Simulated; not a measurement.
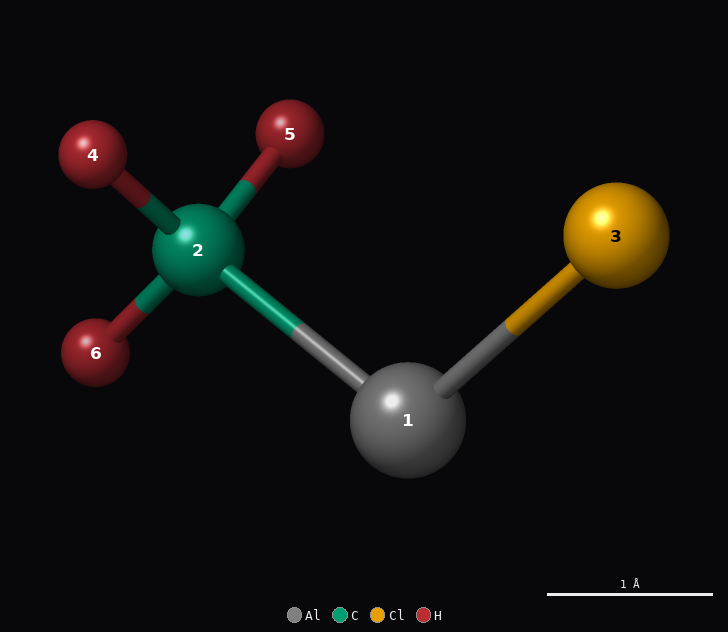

Atoms carry their numbers in the input. The species is neutral and a spin doublet. Computed geometry: PBE0-D4/def2-TZVP optimisation. No frequency run is at hand to confirm it as a minimum.

Give the bond lengths.

```csv
bond,length (Å)
Al1–C2,1.963
Al1–Cl3,2.123
C2–H4,1.095
C2–H5,1.095
C2–H6,1.091
```

Cost: the PBE0-D4/def2-TZVP run behind this (6 atoms in its input) took 22 s of wall time on 2 threads of Arm Neoverse V2. The host was shared with other jobs. The program was a development build.
